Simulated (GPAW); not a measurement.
**STM contrast on Hf2NOS MXene monolayer**

Wanted: filled- and empty-state images of Hf2NOS MXene monolayer, with its work function.

Method: GPAW, PAW setups; layer in a repeated cell with vacuum, relaxation of atoms and in-plane cell, in the first sound run; inputs show where later runs differ, in GPAW 26.7.0.

**1. Set-up**

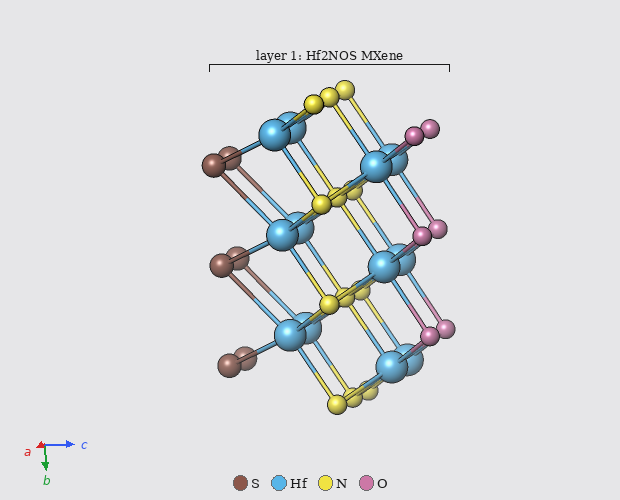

The starting structure, seen from the side, with the c axis across the page (sulfur brown, hafnium blue, nitrogen yellow, oxygen pink). 2×3×1 cells are drawn. Some periodic images of atoms are drawn too.

The cell holds 5 atoms: 1 S, 2 Hf, 1 N and 1 O. Cell: a = 3.217 Å, b = 3.217 Å, c = 23.637 Å, α = 90.0°, β = 90.0°, γ = 120.0°. Vacuum lies along c.

**2. Relaxing the atoms**

The atoms are relaxed first, since the surface dipole, and with it the work function, follows the positions of the outer layers.

File run.py:

```python
import json
import numpy as np
from ase import Atoms
from ase.filters import FrechetCellFilter
from ase.optimize import BFGS
from gpaw import GPAW, PW

slab = Atoms(
    ['S', 'Hf', 'N', 'Hf', 'O'],
    positions=[
        [-0.00000, 1.85762, 9.00000],
        [1.60875, 0.92881, 10.85468],
        [0.00000, 0.00000, 12.12422],
        [-0.00000, 1.85762, 13.39376],
        [1.60875, 0.92881, 14.63653]],
    cell=[[3.2175, 0.0, 0.0], [-1.60875, 2.78644, 0.0], [0.0, 0.0, 23.6365]],
    pbc=[True, True, True])

slab.calc = GPAW(mode=PW(600), xc='PBE', kpts={'size': (12, 12, 1), 'gamma': True},
                 occupations={'name': 'fermi-dirac', 'width': 0.05}, nbands='160%',
                 convergence={'density': 1e-05}, maxiter=200,
                 symmetry={'tolerance': 1e-3}, txt='slab.txt')
result = {}
# The in-plane cell is free; stress needs a cell that repeats along all three vectors
path = []
opt = BFGS(FrechetCellFilter(slab, mask=[1, 1, 0, 0, 0, 1]), maxstep=0.2)
opt.attach(lambda: path.append((slab.get_potential_energy(), slab.positions.tolist(), slab.get_forces().tolist())))
result['relaxed'] = bool(opt.run(fmax=0.02, steps=45))
result['path'] = path
result['cell'] = slab.cell.tolist()
print('in-plane lattice', slab.cell.cellpar().round(4)[[0, 1, 5]])
energy = slab.get_potential_energy()
fermi = slab.calc.get_fermi_level()
v = slab.calc.get_electrostatic_potential().mean((0, 1)) - fermi
n = slab.calc.get_pseudo_density().mean((0, 1))
L = slab.cell[2, 2]
z = np.arange(len(v)) * L / len(v)
low, high = slab.positions[:, 2].min(), slab.positions[:, 2].max()
below, above = np.interp([low - 6.8, high + 6.8], z, v)
slopes = [np.interp(x, z, np.gradient(v, z)) for x in (low - 6.8, high + 6.8)]
eps = np.array([[slab.calc.get_eigenvalues(k, s) for k in range(len(slab.calc.get_ibz_k_points()))]
                for s in range(slab.calc.get_number_of_spins())]) - fermi
top, bottom = eps[eps < 0].max(), eps[eps > 0].min()
dipole = slab.get_dipole_moment()[2]
print(f'energy {energy:.4f} eV, Fermi level {fermi:.4f} eV, dipole {dipole:.5f} e A')
print(f'potential 6.8 A off the faces, from the Fermi level: lower {below:.4f} eV, upper {above:.4f} eV')
print(f'slope of the potential there: lower {slopes[0]:.5f}, upper {slopes[1]:.5f} eV/A')
print(f'nearest levels on the mesh: {top:.4f} and {bottom:.4f} eV')
print('magnetic moment', round(slab.get_magnetic_moment(), 3))
result.update(energy=energy, fermi=fermi, dipole=dipole, below=below, above=above, slopes=slopes, edges=[top, bottom],
              z=z.tolist(), v=v.tolist(), n=n.tolist(), positions=slab.positions.tolist(),
              forces=slab.get_forces(apply_constraint=False).tolist(), moments=slab.get_magnetic_moments().tolist())
json.dump(result, open('result.json', 'w'))
```

Launch:

```console
OMP_NUM_THREADS=1 OPENBLAS_NUM_THREADS=1 python run.py
```

The program printed:

```text
Step          Energy          fmax
BFGS:    0      -41.700732        4.140639
BFGS:    1      -42.184077        2.084546
BFGS:    2      -42.431512        1.385160
BFGS:    3      -42.468416        0.636492
BFGS:    4      -42.507639        0.601684
BFGS:    5      -42.561574        0.557757
BFGS:    6      -42.594294        0.490715
BFGS:    7      -42.618514        0.409895
BFGS:    8      -42.625010        0.253104
BFGS:    9      -42.628556        0.113223
BFGS:   10      -42.629643        0.085834
BFGS:   11      -42.630450        0.045439
BFGS:   12      -42.630605        0.020117
BFGS:   13      -42.630523        0.015904
in-plane lattice [  3.2859   3.2859 120.    ]
energy -42.6224 eV, Fermi level -0.1306 eV, dipole 0.07046 e A
potential 6.8 A off the faces, from the Fermi level: lower 5.0710 eV, upper 4.7908 eV
slope of the potential there: lower 0.05772, upper 0.05813 eV/A
nearest levels on the mesh: -0.0188 and 0.0210 eV
magnetic moment 0.0
```

Run time: 12 min. Hardware: 1 thread of INTEL XEON PLATINUM 8581C at 2.10GHz (Emerald Rapids), shared host; peak memory 0.51 GiB.

Numbers from this step:

| Quantity | Value |
| --- | --- |
| dipole along the normal | 0.07046 e·Å |
| levels nearest the Fermi level on the mesh | -0.01876, 0.02100 eV from the Fermi level |

The electrostatic potential energy of an electron (without an applied field's), less the Fermi level, planar mean oscillates, so the rows of the table below give means over windows of 1 Å about each position, cut where the curve ends. Its maxima inside the range that stand out by 2 % of the span (Å: eV): 9.9: -5.85, 11.7: -6.54, 12.6: -7.87. Its minima: 9.2: -17.3, 10.8: -22.1, 12.2: -12.5, 13.5: -22.9.

The electrostatic potential energy of an electron (without an applied field's), less the Fermi level, planar mean by z; means over each step:

```
z (Å)  electrostatic potential energy of an electron (without an applied field's), less the Fermi level, planar mean (eV)
    0                                                                                                                4.95
    1                                                                                                                4.99
    2                                                                                                                5.05
    3                                                                                                                5.11
    4                                                                                                                5.16
    5                                                                                                                5.22
    6                                                                                                                5.28
    7                                                                                                                5.28
    8                                                                                                                3.86
    9                                                                                                               -10.4
   10                                                                                                               -9.32
   11                                                                                                               -17.3
   12                                                                                                               -9.24
   13                                                                                                               -14.9
   14                                                                                                               -15.8
   15                                                                                                              -0.358
   16                                                                                                                4.34
   17                                                                                                                4.54
   18                                                                                                                4.60
   19                                                                                                                4.66
   20                                                                                                                4.72
   21                                                                                                                4.78
   22                                                                                                                4.84
   23                                                                                                                4.90
```

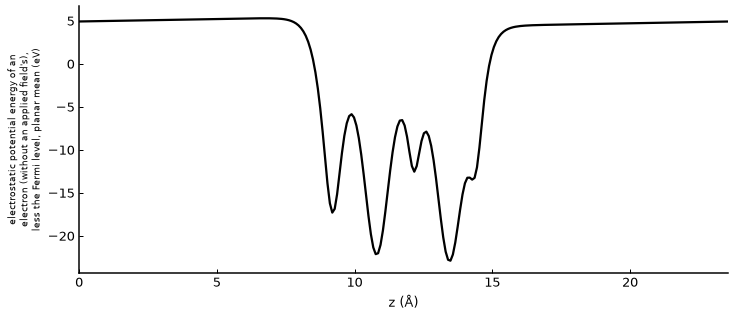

Electrostatic potential energy of an electron (without an applied field's), less the Fermi level, planar mean against z.

The pseudo valence density, planar mean oscillates, so the rows of the table below give means over windows of 1 Å about each position, cut where the curve ends. Its maxima inside the range that stand out by 2 % of the span (Å: e/Å³): 9.6: 0.477, 10.9: 1.10, 12.3: 0.647, 13.5: 1.15, 14.4: 0.884. Its minima: 10.0: 0.440, 11.6: 0.468, 12.8: 0.519, 14.0: 0.809.

Table of pseudo valence density, planar mean by z; means over each step:

```
z (Å)  pseudo valence density, planar mean (e/Å³)
    5                                      6.5e-6
    6                                      1.4e-4
    7                                     0.00362
    8                                      0.0848
    9                                       0.378
   10                                       0.521
   11                                       0.843
   12                                       0.581
   13                                       0.755
   14                                       0.900
   15                                       0.308
   16                                      0.0104
   17                                      3.2e-4
   18                                      1.2e-5
```

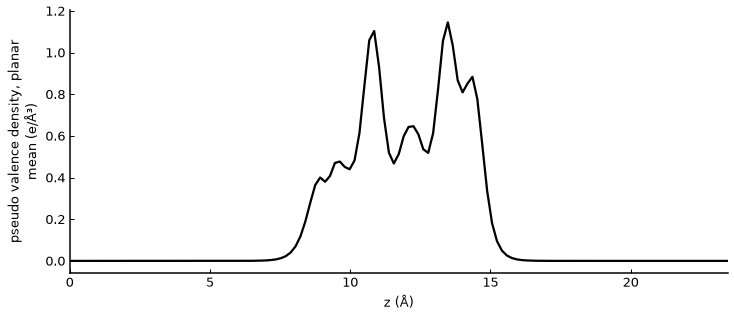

Pseudo valence density, planar mean, plotted against z.

The relaxation lowered the energy of the cell by 0.930 eV (energies extrapolated to zero smearing; the optimiser's log prints free energies). The largest force left on a free atom is 0.016 eV/Å.

**3. The slab's potential**

The work function is the vacuum plateau of the electrostatic potential less the Fermi level; a dipole layer lets the two faces have plateaus of their own.

This step: GPAW, PAW setups; slab in vacuum (GPAW 26.7.0).

The cell differs from the one that the last finished run ended in (c 23.637 → 23.203 Å).

File run.py:

```python
import json
import numpy as np
from ase import Atoms
from ase.dft.stm import STM
from gpaw import GPAW, PW

slab = Atoms(
    ['S', 'Hf', 'N', 'Hf', 'O'],
    positions=[
        [-0.00000, 1.89712, 9.00000],
        [1.64296, 0.94856, 10.60099],
        [0.00000, 0.00000, 11.96217],
        [-0.00000, 1.89712, 13.24666],
        [1.64296, 0.94856, 14.20283]],
    cell=[[3.28591, -0.0, 0.0], [-1.64296, 2.84569, 0.0], [0.0, 0.0, 23.2028]],
    pbc=[True, True, False])

slab.calc = GPAW(mode=PW(500), xc='PBE', kpts={'size': (12, 12, 1), 'gamma': True},
                 occupations={'name': 'fermi-dirac', 'width': 0.05}, nbands='160%',
                 convergence={'density': 1e-05}, maxiter=200,
                 poissonsolver={'dipolelayer': 'xy'},
                 symmetry={'tolerance': 1e-3}, txt='slab.txt')
result = {}
energy = slab.get_potential_energy()
fermi = slab.calc.get_fermi_level()
v = slab.calc.get_electrostatic_potential().mean((0, 1)) - fermi
n = slab.calc.get_pseudo_density().mean((0, 1))
L = slab.cell[2, 2]
z = np.arange(len(v)) * L / len(v)
low, high = slab.positions[:, 2].min(), slab.positions[:, 2].max()
below, above = np.interp([low - 6.8, high + 6.8], z, v)
slopes = [np.interp(x, z, np.gradient(v, z)) for x in (low - 6.8, high + 6.8)]
eps = np.array([[slab.calc.get_eigenvalues(k, s) for k in range(len(slab.calc.get_ibz_k_points()))]
                for s in range(slab.calc.get_number_of_spins())]) - fermi
top, bottom = eps[eps < 0].max(), eps[eps > 0].min()
dipole = slab.get_dipole_moment()[2]
print(f'energy {energy:.4f} eV, Fermi level {fermi:.4f} eV, dipole {dipole:.5f} e A')
print(f'potential 6.8 A off the faces, from the Fermi level: lower {below:.4f} eV, upper {above:.4f} eV')
print(f'slope of the potential there: lower {slopes[0]:.5f}, upper {slopes[1]:.5f} eV/A')
print(f'nearest levels on the mesh: {top:.4f} and {bottom:.4f} eV')
print('magnetic moment', round(slab.get_magnetic_moment(), 3))
result.update(energy=energy, fermi=fermi, dipole=dipole, below=below, above=above, slopes=slopes, edges=[top, bottom],
              z=z.tolist(), v=v.tolist(), n=n.tolist(), positions=slab.positions.tolist(),
              forces=slab.get_forces(apply_constraint=False).tolist(), moments=slab.get_magnetic_moments().tolist())

# Images need the states of the whole zone, up to time reversal
slab.calc = slab.calc.fixed_density(symmetry={'point_group': False}, txt='states.txt', nbands='220%',
                                    convergence={'bands': 'CBM+0.8'})
stm = STM(slab)
result['stm'] = []
for bias in [-0.5, 0.5]:
    height = high + 3.5
    current = stm.get_averaged_current(bias, height)
    x, y, h = stm.scan(bias, current)
    i, f = divmod(height / L * stm.ldos.shape[2], 1)
    I = abs((1 - f) * stm.ldos[:, :, int(i)] + f * stm.ldos[:, :, int(i) + 1])
    print(f'bias {bias} V: mean current at 3.5 A {current:.4e}, corrugation {np.ptp(h):.4f} A')
    result['stm'].append(dict(bias=bias, current=current, h=(h - high).tolist(), I=I.tolist()))
json.dump(result, open('result.json', 'w'))
```

The program printed:

```text
energy -41.8508 eV, Fermi level -0.0294 eV, dipole 0.05092 e A
potential 6.8 A off the faces, from the Fermi level: lower 5.4139 eV, upper 4.4235 eV
slope of the potential there: lower -0.00002, upper 0.00022 eV/A
nearest levels on the mesh: -0.0219 and 0.0224 eV
magnetic moment 0.0
bias -0.5 V: mean current at 3.5 A 4.7080e-07, corrugation 0.1417 A
bias 0.5 V: mean current at 3.5 A 6.3599e-07, corrugation 0.1646 A
```

The job ended after 3.7 min (1 thread; peak memory 0.76 GiB).

Numbers from this step:

| Property | Result |
| --- | --- |
| dipole along the normal | 0.05092 e·Å |
| levels nearest the Fermi level on the mesh | -0.02190, 0.02235 eV from the Fermi level |
| upper work function | 4.423 eV |
| lower work function | 5.414 eV |
| corrugation -0.5 | 0.1417 Å |
| corrugation 0.5 | 0.1646 Å |

The electrostatic potential energy of an electron (without an applied field's), less the Fermi level, planar mean oscillates, so the rows of the table below give means over windows of 2 Å about each position, cut where the curve ends. Its maxima inside the range that stand out by 2 % of the span (Å: eV): 9.7: -5.85, 11.5: -6.50, 12.4: -7.88. Its minima: 9.0: -17.3, 10.6: -22.1, 12.0: -12.5, 13.2: -22.9.

The electrostatic potential energy of an electron (without an applied field's), less the Fermi level, planar mean by z; means over each step:

```
z (Å)  electrostatic potential energy of an electron (without an applied field's), less the Fermi level, planar mean (eV)
    0                                                                                                                5.32
    2                                                                                                                5.41
    4                                                                                                                5.41
    6                                                                                                                5.40
    8                                                                                                              -0.208
   10                                                                                                               -13.9
   12                                                                                                               -10.5
   14                                                                                                               -11.9
   16                                                                                                                4.20
   18                                                                                                                4.42
   20                                                                                                                4.42
   22                                                                                                                4.44
```

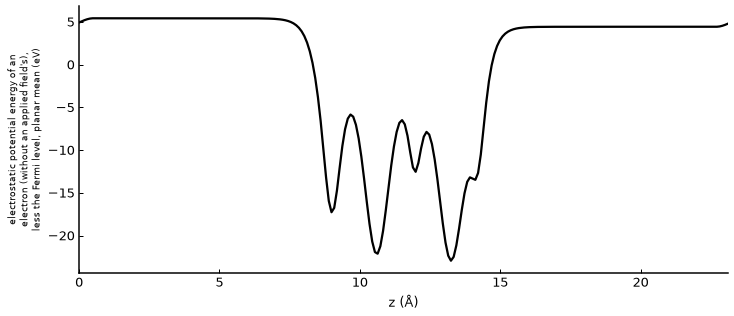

Electrostatic potential energy of an electron (without an applied field's), less the Fermi level, planar mean against z.

The pseudo valence density, planar mean oscillates, so the rows of the table below give means over windows of 1 Å about each position, cut where the curve ends. Its maxima inside the range that stand out by 2 % of the span (Å: e/Å³): 9.3: 0.475, 10.6: 1.11, 12.0: 0.646, 13.3: 1.13, 14.1: 0.883. Its minima: 9.7: 0.443, 11.4: 0.472, 12.6: 0.516, 13.7: 0.820.

The pseudo valence density, planar mean by z; means over each step:

```
z (Å)  pseudo valence density, planar mean (e/Å³)
    5                                      1.2e-5
    6                                      2.7e-4
    7                                     0.00696
    8                                       0.137
    9                                       0.415
   10                                       0.619
   11                                       0.751
   12                                       0.591
   13                                       0.856
   14                                       0.828
   15                                       0.176
   16                                     0.00514
   17                                      1.8e-4
   18                                      7.8e-6
```

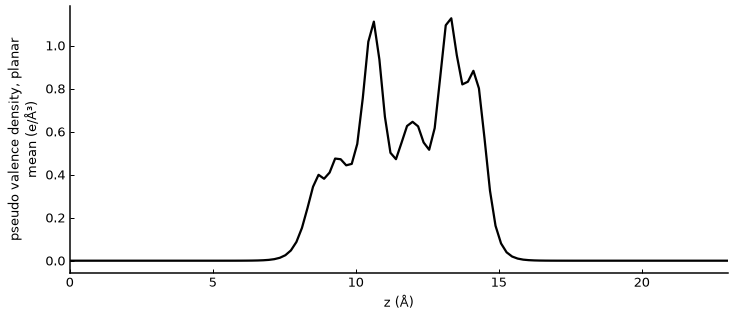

Pseudo valence density, planar mean, plotted against z.

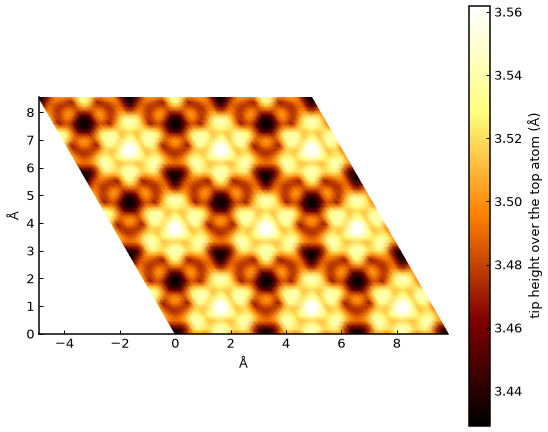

Tip height over the top atom over a1 and a2. Sample bias -0.5 V, constant current at the mean current 3.5 Å over the top atom. The cell is repeated, with its origin at the lower left corner.

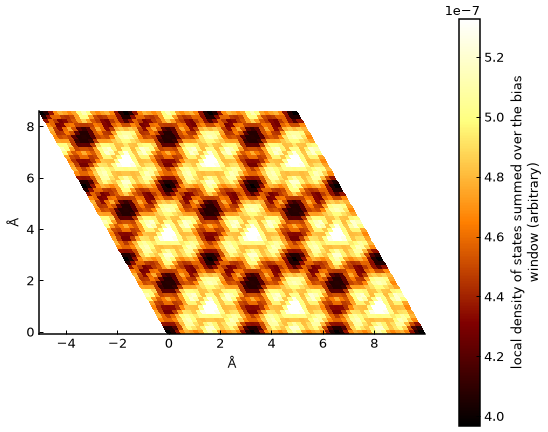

Local density of states summed over the bias window over a1 and a2. Sample bias -0.5 V, constant height 3.5 Å over the top atom. The cell is repeated, with its origin at the lower left corner.

(Part 1 of 2 ends here.)

[Logs are printed without paths, hosts, clocks, repeated set-up lines and the standing remarks that a program may print on its own settings, such as how far it seeks lower states.]

[Hosts, paths, dates, database ids (printed as entryN), source tags and the programs' standing remarks are cut or masked in the printed files.]
